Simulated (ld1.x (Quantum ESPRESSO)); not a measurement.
# A TM potential for dysprosium, from input to tests

Aim: build the potential from the settings below, then test how well it stands in for the atom: other configurations, scattering, ghost states and the plane-wave cutoff that it needs.

The numbers are computed with ld1.x (Quantum ESPRESSO) 7.5 (PBEsol, scalar-relativistic, spin-unpolarised reference atom).

## (1) Settings

Typed settings, in words:

- element: dysprosium (Dy, Z = 66)
- type: norm-conserving Troullier–Martins (Kleinman–Bylander form)
- frozen core: [Xe]
- valence charge: 12
- reference configuration: 4f10 5d0 6s1 6p0 (charge +1)
- partial waves: 6s (bound): rc 2.70 bohr; 6p (bound, empty): rc 3.50 bohr; 5d (bound, empty): rc 2.35 bohr; 4f (bound): rc 1.30 bohr
- local potential: all-electron potential smoothed inside 2.05 bohr (lloc = -1)
- core correction: a·sin(br)/r model core inside 0.65 bohr

An earlier all-electron run gives the scale for the radii.

All-electron outer shells of the reference configuration (PBEsol, scalar-relativistic, ld1.x):

```json
{"shell": "5s", "level (eV)": "-55.47", "outermost node (bohr)": "0.63", "outermost maximum (bohr)": "1.16"}
{"shell": "5p", "level (eV)": "-31.87", "outermost node (bohr)": "0.67", "outermost maximum (bohr)": "1.33"}
{"shell": "4f", "level (eV)": "-9.59", "outermost node (bohr)": "–", "outermost maximum (bohr)": "0.54"}
{"shell": "6s", "level (eV)": "-8.83", "outermost node (bohr)": "1.56", "outermost maximum (bohr)": "3.23"}
{"shell": "5d", "level (eV)": "-6.88", "outermost node (bohr)": "0.76", "outermost maximum (bohr)": "2.01"}
{"shell": "6p", "level (eV)": "-5.39", "outermost node (bohr)": "1.89", "outermost maximum (bohr)": "4.20"}
```

## (2) The generation run

Input file Dy.in:

```
 &input
   title='Dy', zed=66., rel=1, dft='PBESOL', iswitch=3,
   config='[Xe] 4f10 5d0 6s1 6p0',
   nld=4, rlderiv=3.80, eminld=-3.0, emaxld=5.0, deld=0.02
 /
 &inputp
   pseudotype=2, tm=.true., lloc=-1, rcloc=2.05,
   nlcc=.true., rcore=0.65,
   file_pseudopw='Dy.UPF', file_wfcaegen='ae.wfc', file_wfcncgen='nc.wfc', file_beta='beta', file_chi='chi'
 /
4
6S  1  0   1.00   0.00  2.70  2.70  0.0
6P  2  1   0.00   0.00  3.50  3.50  0.0
5D  3  2   0.00   0.00  2.35  2.35  0.0
4F  4  3  10.00   0.00  1.30  1.30  0.0
 &test
   configts(1)='4f10 5d0 6s1 6p0'
 /
```

Command:

```console
$ ld1.x < Dy.in > Dy.out
```

What the program wrote to Dy.out (without the banner and most projector matrices):

```text
     Program LD1 v.7.5
     --------------------------- All-electron run ----------------------------

     Dy
     scalar relativistic calculation

     atomic number is 66.00
     dft =PBESOL   lsd =0 sic =0 latt =0  beta=0.20 tr2=1.0E-14
     Exchange-correlation= PBESOL
                           (   1   4  10   8   0   0   0)
     mesh =1265 r(mesh) = 100.51885 a.u. xmin = -7.00 dx = 0.01250
     1 Ry =  13.60569312 eV, c = 137.03599908

     n l     nl                  e(Ry)          e(Ha)          e(eV)
     1 0     1S 1( 2.00)     -3943.0188     -1971.5094    -53647.5036
     2 0     2S 1( 2.00)      -657.0198      -328.5099     -8939.2093
     2 1     2P 1( 6.00)      -583.0597      -291.5298     -7932.9311
     3 0     3S 1( 2.00)      -146.5944       -73.2972     -1994.5178
     3 1     3P 1( 6.00)      -123.8943       -61.9472     -1685.6681
     4 0     4S 1( 2.00)       -29.3534       -14.6767      -399.3731
     4 1     4P 1( 6.00)       -21.8808       -10.9404      -297.7039
     3 2     3D 1(10.00)       -94.7023       -47.3511     -1288.4898
     5 0     5S 1( 2.00)        -4.0771        -2.0385       -55.4714
     5 1     5P 1( 6.00)        -2.3426        -1.1713       -31.8734
     4 2     4D 1(10.00)       -11.7099        -5.8549      -159.3207
     4 3     4F 1(10.00)        -0.7051        -0.3526        -9.5936
     5 2     5D 1( 0.00)        -0.5055        -0.2528        -6.8783
     6 0     6S 1( 1.00)        -0.6493        -0.3247        -8.8348
     6 1     6P 1( 0.00)        -0.3959        -0.1980        -5.3871

     final scf error:  5.1E-15 reached in  28 iterations

     Etot =  -24306.027396 Ry,  -12153.013698 Ha, -330700.349786 eV

     Ekin =   26223.593881 Ry,   13111.796941 Ha,  356790.170932 eV
     Encl =  -59462.758449 Ry,  -29731.379225 Ha, -809032.043706 eV
     Eh   =    9450.793328 Ry,    4725.396664 Ha,  128584.593794 eV
     Exc  =    -517.656156 Ry,    -258.828078 Ha,   -7043.070805 eV

     normalization and overlap integrals

     s(1S/1S) =  1.000000  <r> =   0.0211  <r2> =    0.0006  r(max) =   0.0134
     s(2S/2S) =  1.000000  <r> =   0.0898  <r2> =    0.0095  r(max) =   0.0760
     s(2P/2P) =  1.000000  <r> =   0.0795  <r2> =    0.0077  r(max) =   0.0614
     s(3S/3S) =  1.000000  <r> =   0.2346  <r2> =    0.0629  r(max) =   0.2145
     s(3P/3P) =  1.000000  <r> =   0.2335  <r2> =    0.0632  r(max) =   0.2118
     s(4S/4S) =  1.000000  <r> =   0.5300  <r2> =    0.3172  r(max) =   0.4955
     s(4P/4P) =  1.000000  <r> =   0.5618  <r2> =    0.3592  r(max) =   0.5145
     s(3D/3D) =  1.000000  <r> =   0.2121  <r2> =    0.0529  r(max) =   0.1734
     s(5S/5S) =  1.000000  <r> =   1.3007  <r2> =    1.9063  r(max) =   1.1593
     s(5P/5P) =  1.000000  <r> =   1.5425  <r2> =    2.7109  r(max) =   1.3302
     s(4D/4D) =  1.000000  <r> =   0.6100  <r2> =    0.4321  r(max) =   0.5341
     s(4F/4F) =  1.000000  <r> =   0.8746  <r2> =    1.0564  r(max) =   0.5408
     s(5D/5D) =  1.000000  <r> =   2.7850  <r2> =    9.3923  r(max) =   2.0094
     s(6S/6S) =  1.000000  <r> =   3.7054  <r2> =   15.4568  r(max) =   3.2312
     s(6P/6P) =  1.000000  <r> =   4.8060  <r2> =   26.0294  r(max) =   4.2011

     ------------------------ End of All-electron run ------------------------

     --------------------- Generating NC pseudopotential ---------------------

      Generating local potential from pseudized AE potential:
      Matching radius rcloc =   2.0500

      Local pseudo, rcloc= 2.035 Estimated cut-off energy=     5.86 Ry

      Computing core charge for nlcc:

       r > 0.65 : true rho core
       r < 0.65 : rho core = a sin(br)/r    a=  77.95  b=   3.82

      Integrated core pseudo-charge :  27.47

      Wfc   6S  rcut= 2.679  Using Troullier-Martins method

      Wfc   6P  rcut= 3.527  Using Troullier-Martins method

      Wfc   5D  rcut= 2.364  Using Troullier-Martins method

      Wfc   4F  rcut= 1.297  Using Troullier-Martins method

     ------------------- End of pseudopotential generation -------------------

     [... the all-electron block is printed once more ...]


     Computing logarithmic derivative in   3.77770
     Computing logarithmic derivative in   3.77770
     Computing the partial wave expansion
     R is outside the sphere for l=    0 j= 0.00
     R is outside the sphere for l=    1 j= 0.00
     R is outside the sphere for l=    2 j= 0.00
     R is outside the sphere for l=    3 j= 0.00

     ---------------------- Testing the pseudopotential ----------------------

     Dy
     scalar relativistic calculation

     atomic number is 66.00   valence charge is 12.00
     dft =PBESOL   lsd =0 sic =0 latt =0  beta=0.20 tr2=1.0E-14
     mesh =1265 r(mesh) = 100.51885 xmin = -7.00 dx = 0.01250

     n l     nl             e AE (Ry)        e PS (Ry)    De AE-PS (Ry)
     4 3     4F   1(10.00)       -0.70512       -0.70511       -0.00001
     3 2     5D   1( 0.00)       -0.50555       -0.50554       -0.00000
     1 0     6S   1( 1.00)       -0.64934       -0.64934       -0.00000
     2 1     6P   1( 0.00)       -0.39595       -0.39595       -0.00000

     eps = 5.2E-15  iter =  9

     Etot =  -24306.027396 Ry,  -12153.013698 Ha, -330700.349786 eV
     Etotps =  -186.437365 Ry,     -93.218683 Ha,   -2536.609577 eV

     Ekin =     299.240748 Ry,     149.620374 Ha,    4071.377782 eV
     Encl =    -269.770055 Ry,    -134.885028 Ha,   -3670.408584 eV
     Ehrt =     108.765599 Ry,      54.382800 Ha,    1479.831363 eV
     Ecxc =    -103.473696 Ry,     -51.736848 Ha,   -1407.831352 eV
     (Ecc =     -71.786689 Ry,     -35.893344 Ha,    -976.707660 eV)
     Epseu=    -221.199961 Ry,    -110.599980 Ha,   -3009.578786 eV

     ---------------------- End of pseudopotential test ----------------------
```

Run time: 2 s. Hardware: 1 thread of Neoverse-V1, shared host. (Generation and the later configuration tests together.)

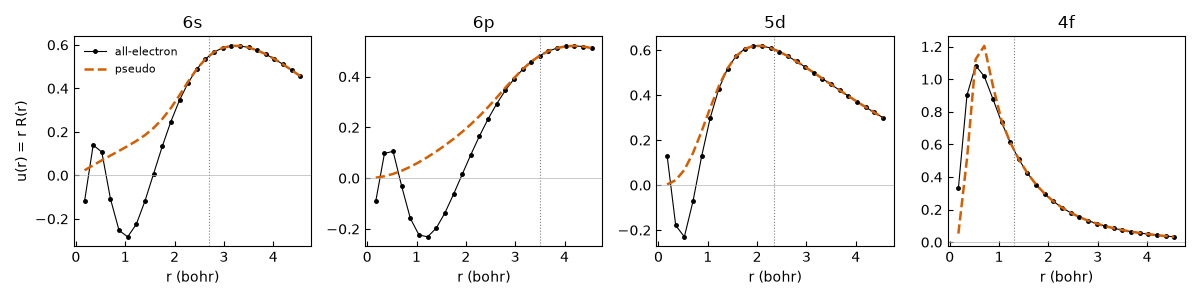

Bound waves of the atom and their pseudo partners (6s, 6p, 5d, 4f), with the matching radii dotted. The curves join 26 sampled radii, too few to resolve the innermost nodes.

## (3) Transferability test

Input file Dy.test.in:

```
 &input
   title='Dy', zed=66., rel=1, dft='PBESOL', iswitch=2,
   config='[Xe] 4f10 5d0 6s1 6p0'
 /
 &test
   file_pseudo='Dy.UPF', nconf=8,
   configts(1)='4f10 5d0 6s1 6p0',
   configts(2)='4f10 5d0 6s2 6p0',
   configts(3)='4f10 5d0 6s0 6p0',
   configts(4)='4f9 5d0 6s0 6p0',
   configts(5)='4f10 5d1 6s0 6p0',
   configts(6)='4f10 5d0.5 6s1.5 6p0',
   configts(7)='4f9 5d1 6s1 6p0',
   configts(8)='4f8 5d0 6s0 6p0'
 /
```

Command:

```console
$ ld1.x < Dy.test.in > Dy.test.out
```

Dy.test.out, the pseudopotential blocks, each with the warnings that came before it:

```text
     ---------------------- Testing the pseudopotential ----------------------

     Dy
     scalar relativistic calculation

     atomic number is 66.00   valence charge is 12.00
     dft =PBESOL   lsd =0 sic =0 latt =0  beta=0.20 tr2=1.0E-14
     mesh =1265 r(mesh) = 100.51885 xmin = -7.00 dx = 0.01250

     n l     nl             e AE (Ry)        e PS (Ry)    De AE-PS (Ry)
     4 3     4F   1(10.00)       -0.70512       -0.70511       -0.00001
     3 2     5D   1( 0.00)       -0.50555       -0.50554       -0.00000
     1 0     6S   1( 1.00)       -0.64934       -0.64934       -0.00000
     2 1     6P   1( 0.00)       -0.39595       -0.39595       -0.00000

     eps = 7.9E-15  iter =  9

     Etot =  -24306.027396 Ry,  -12153.013698 Ha, -330700.349786 eV
     Etotps =  -186.437365 Ry,     -93.218682 Ha,   -2536.609571 eV

     Ekin =     299.240749 Ry,     149.620374 Ha,    4071.377801 eV
     Encl =    -269.770055 Ry,    -134.885028 Ha,   -3670.408587 eV
     Ehrt =     108.765599 Ry,      54.382800 Ha,    1479.831364 eV
     Ecxc =    -103.473696 Ry,     -51.736848 Ha,   -1407.831353 eV
     (Ecc =     -71.786689 Ry,     -35.893344 Ha,    -976.707660 eV)
     Epseu=    -221.199962 Ry,    -110.599981 Ha,   -3009.578797 eV

     ---------------------- End of pseudopotential test ----------------------

     ---------------------- Testing the pseudopotential ----------------------

     Dy
     [...]
     n l     nl             e AE (Ry)        e PS (Ry)    De AE-PS (Ry)
     4 3     4F   1(10.00)       -0.23166       -0.23254        0.00089
     3 2     5D   1( 0.00)       -0.08735       -0.08667       -0.00068
     1 0     6S   1( 2.00)       -0.27664       -0.27634       -0.00031
     2 1     6P   1( 0.00)       -0.08383       -0.08394        0.00011

     eps = 5.1E-15  iter = 13

     Etot =  -24306.486801 Ry,  -12153.243401 Ha, -330706.600317 eV
     Etotps =  -186.896617 Ry,     -93.448309 Ha,   -2542.858023 eV
     dEtot_ae =      -0.459406 Ry
     dEtot_ps =      -0.459253 Ry,   Delta E=      -0.000153 Ry

     [...]
     ---------------------- End of pseudopotential test ----------------------

     Warning: n=2, l=1 expected 0 nodes, found 1
     ---------------------- Testing the pseudopotential ----------------------

     Dy
     [...]
     n l     nl             e AE (Ry)        e PS (Ry)    De AE-PS (Ry)
     4 3     4F   1(10.00)       -1.25710       -1.26377        0.00667  !
     3 2     5D   1( 0.00)       -0.99155       -0.99905        0.00750  !
     1 0     6S   1( 0.00)       -1.05342       -1.05927        0.00585  !
     2 1     6P   1( 0.00)       -0.73338       -0.84289        0.10950  !

     eps = 2.6E-15  iter =  7

     Etot =  -24305.178124 Ry,  -12152.589062 Ha, -330688.794851 eV
     Etotps =  -185.585742 Ry,     -92.792871 Ha,   -2525.022653 eV
     dEtot_ae =       0.849272 Ry
     dEtot_ps =       0.851623 Ry,   Delta E=      -0.002351 Ry

     [...]
     ---------------------- End of pseudopotential test ----------------------

     Warning: n=1, l=0 expected 0 nodes, found 1
     Warning: n=4, l=3 expected 0 nodes, found 1
     ---------------------- Testing the pseudopotential ----------------------

     Dy
     [...]
     n l     nl             e AE (Ry)        e PS (Ry)    De AE-PS (Ry)
     4 3     4F   1( 9.00)       -2.55299       -2.78372        0.23073  !
     3 2     5D   1( 0.00)       -1.82387       -1.90570        0.08182  !
     1 0     6S   1( 0.00)       -1.68383       -1.68383        0.00000
     2 1     6P   1( 0.00)       -1.26940       -1.26940        0.00000

     eps = 1.6E-15  iter =  7

     Etot =  -24303.289198 Ry,  -12151.644599 Ha, -330663.094705 eV
     Etotps =  -183.590911 Ry,     -91.795456 Ha,   -2497.881599 eV
     dEtot_ae =       2.738198 Ry
     dEtot_ps =       2.846453 Ry,   Delta E=      -0.108255 Ry

     [...]
     ---------------------- End of pseudopotential test ----------------------

     ---------------------- Testing the pseudopotential ----------------------

     Dy
     [...]
     n l     nl             e AE (Ry)        e PS (Ry)    De AE-PS (Ry)
     4 3     4F   1(10.00)       -0.58208       -0.56340       -0.01868  !
     3 2     5D   1( 1.00)       -0.42361       -0.41981       -0.00380
     1 0     6S   1( 0.00)       -0.58844       -0.58880        0.00036
     2 1     6P   1( 0.00)       -0.35208       -0.35414        0.00206

     eps = 7.1E-15  iter =  9

     Etot =  -24305.872673 Ry,  -12152.936337 Ha, -330698.244680 eV
     Etotps =  -186.280113 Ry,     -93.140056 Ha,   -2534.470048 eV
     dEtot_ae =       0.154722 Ry
     dEtot_ps =       0.157252 Ry,   Delta E=      -0.002530 Ry

     [...]
     ---------------------- End of pseudopotential test ----------------------

     ---------------------- Testing the pseudopotential ----------------------

     Dy
     [...]
     n l     nl             e AE (Ry)        e PS (Ry)    De AE-PS (Ry)
     4 3     4F   1(10.00)       -0.19994       -0.19461       -0.00533  !
     3 2     5D   1( 0.50)       -0.07268       -0.07147       -0.00121
     1 0     6S   1( 1.50)       -0.26692       -0.26710        0.00018
     2 1     6P   1( 0.00)       -0.08143       -0.08213        0.00070

     eps = 9.9E-15  iter = 13

     Etot =  -24306.390896 Ry,  -12153.195448 Ha, -330705.295455 eV
     Etotps =  -186.800155 Ry,     -93.400078 Ha,   -2541.545588 eV
     dEtot_ae =      -0.363500 Ry
     dEtot_ps =      -0.362791 Ry,   Delta E=      -0.000709 Ry

     [...]
     ---------------------- End of pseudopotential test ----------------------

     ---------------------- Testing the pseudopotential ----------------------

     Dy
     [...]
     n l     nl             e AE (Ry)        e PS (Ry)    De AE-PS (Ry)
     4 3     4F   1( 9.00)       -1.15356       -1.29457        0.14101  !
     3 2     5D   1( 1.00)       -0.61022       -0.63268        0.02246  !
     1 0     6S   1( 1.00)       -0.70224       -0.69885       -0.00338
     2 1     6P   1( 0.00)       -0.42549       -0.42549        0.00000

     eps = 1.2E-15  iter = 12

     Etot =  -24305.659075 Ry,  -12152.829537 Ha, -330695.338521 eV
     Etotps =  -186.017115 Ry,     -93.008557 Ha,   -2530.891782 eV
     dEtot_ae =       0.368321 Ry
     dEtot_ps =       0.420250 Ry,   Delta E=      -0.051929 Ry

     [...]
     ---------------------- End of pseudopotential test ----------------------

     ---------------------- Testing the pseudopotential ----------------------

     Dy
     [...]
     n l     nl             e AE (Ry)        e PS (Ry)    De AE-PS (Ry)
     4 3     4F   1( 8.00)       -4.04839       -4.58712        0.53874  !
     3 2     5D   1( 0.00)       -2.77557       -2.97067        0.19511  !
     1 0     6S   1( 0.00)       -2.39400       -2.39400        0.00000
     2 1     6P   1( 0.00)       -1.89258       -1.89258        0.00000

     eps = 2.0E-16  iter =  9

     Etot =  -24300.000204 Ry,  -12150.000102 Ha, -330618.345669 eV
     Etotps =  -179.924667 Ry,     -89.962334 Ha,   -2447.999811 eV
     dEtot_ae =       6.027191 Ry
     dEtot_ps =       6.512697 Ry,   Delta E=      -0.485506 Ry

     [...]
     ---------------------- End of pseudopotential test ----------------------
```

Excitation and ionisation energies from 4f10 5d0 6s1 6p0, with the error of the potential. A star marks tests that logged a warning.

| valence configuration | charge | ΔE all-electron (eV) | error AE − PS (meV) |
| --- | --- | --- | --- |
| 4f10 5d0 6s2 6p0 | 0 | -6.251 | -2.1 |
| 4f10 5d0 6s0 6p0 * | +2 | 11.555 | -32 |
| 4f9 5d0 6s0 6p0 * | +3 | 37.255 | -1473 |
| 4f10 5d1 6s0 6p0 | +1 | 2.105 | -34 |
| 4f10 5d0.5 6s1.5 6p0 | 0 | -4.946 | -9.6 |
| 4f9 5d1 6s1 6p0 | +1 | 5.011 | -707 |
| 4f8 5d0 6s0 6p0 | +4 | 82.004 | -6606 |

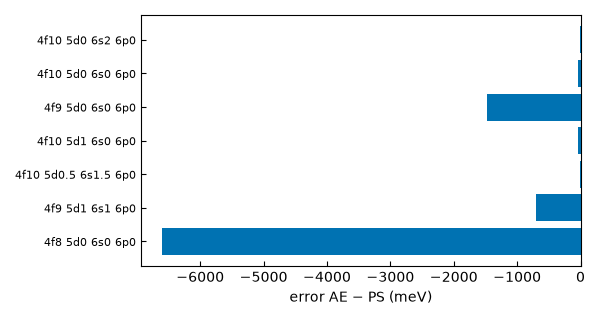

Error of the potential in each test configuration.

## (4) Does it scatter like the atom?

Taken from the files of the generation run. The phase is arctan(r·u′/u) with u = r·R, unwrapped, with energies in Ry. A pole is an energy at which the radial function vanishes at the test radius. The pseudo phase is shifted by a multiple of π to meet the all-electron one at the reference energy. Levels narrower than the energy grid can be missing from the poles. The last column is the largest difference on the grid between −1 and +1 Ry.

```tsv
channel	radius (bohr)	reference (Ry)	poles AE	poles PS	window around the reference with phases within 0.05 rad (Ry)	largest difference near zero (rad)
s	3.78	-0.65	0.23, 4.52	0.19, 2.61	below 0.8	0.048
p	3.78	-0.40	-2.32, 1.07	-1.12, 0.98, 4.32	-1.0 to 1.6	0.012
d	3.78	-0.51	-0.24, 2.66	-0.24, 2.64	below 4.3	0.013
f	3.78	-0.71	-0.70, 1.69	-0.70, 1.77	below 0.5	0.073
```

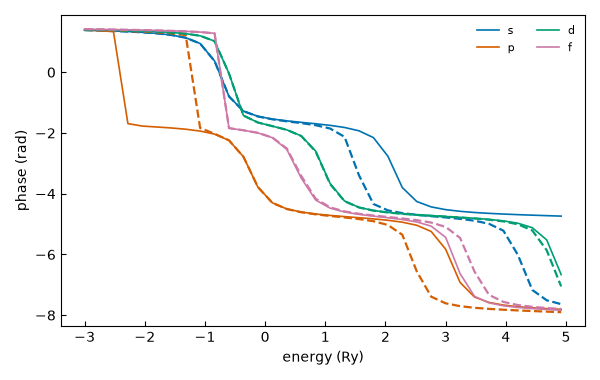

Phases by channel: all-electron solid, pseudo dashed.

## (5) Plane-wave convergence, by spherical Bessel functions

This step uses the generator's waves and projectors in a separate script. Basis: spherical Bessel functions vanishing at 20 bohr, q² up to the cutoff; potential fixed at the reference.

All-electron valence levels (Ry): 6s -0.6493, 6p -0.3960, 5d -0.5056, 4f -0.7051. The lowest levels of each channel (Ry) by cutoff; the last column sums, over occupied levels, occupation times the distance from the level at 400 Ry. A positive value at high cutoff is not a bound level.

```csv
cutoff (Ry),s #1,s #2,p #1,p #2,d #1,f #1,Σ f·Δε (mRy)
8,-2.8902,-0.6459,-0.4641,-0.3956,-0.4503,-0.0748,6306.3
25,-3.6278,-0.6492,-1.1207,-0.3960,-0.5055,-0.0749,6301.5
50,-3.6362,-0.6493,-1.1268,-0.3960,-0.5056,-0.0750,6301.1
100,-3.6362,-0.6493,-1.1268,-0.3960,-0.5056,-0.0755,6295.3
180,-3.6362,-0.6493,-1.1268,-0.3960,-0.5056,-0.6706,344.2
230,-3.6362,-0.6493,-1.1268,-0.3960,-0.5056,-0.7042,9.2
400,-3.6362,-0.6493,-1.1268,-0.3960,-0.5056,-0.7051,0.0
```

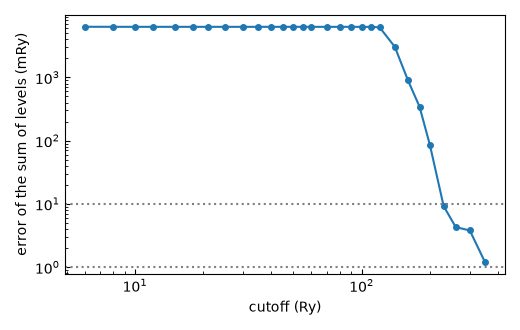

Occupation-weighted error of the valence levels against the cutoff; the dotted lines mark 10 and 1 mRy.

The sum stays within 10 mRy from 230 Ry and within 1 mRy only somewhere over 300 Ry. The sum leaves out empty levels, which can need more. Ghost test: ghost states, bound below the all-electron valence or empty levels of the same l: s at -49.5 eV, p at -15.3 eV.

## (6) Summary of results

| quantity | value |
| --- | --- |
| cutoffs for 10 and 1 mRy, occupied levels | 230 Ry and over 300 Ry |
| bound ghosts | s at -49.47 eV, p at -15.33 eV |
| largest test error (AE − PS) | -6606 meV, for 4f8 5d0 6s0 6p0 |
| largest phase difference near zero energy, channels read | 0.073 rad |

In words: It has a bound ghost (s, p), a state that the atom doesn't have, and that rules the file out. The worst unpolarised test, 4f8 5d0 6s0 6p0, is off by 6606 meV on 82.0 eV; by total energies transferability rates as poor. That test lies far up in energy; among those under 40 eV, nearer to bonding, the largest error is 1473 meV. By its cutoff, 230 Ry for the looser tolerance, it is very hard. The tighter tolerance needs over 300 Ry, and converged work needs a cutoff nearer that. The slowest occupied level is 4f: taken alone it needs 230 Ry to come within 1 mRy, against 12 Ry for 6s. Of the channels read, f scatters worst near zero energy, by up to 0.07 rad. These are tests on the free atom; a crystal test is still owed.
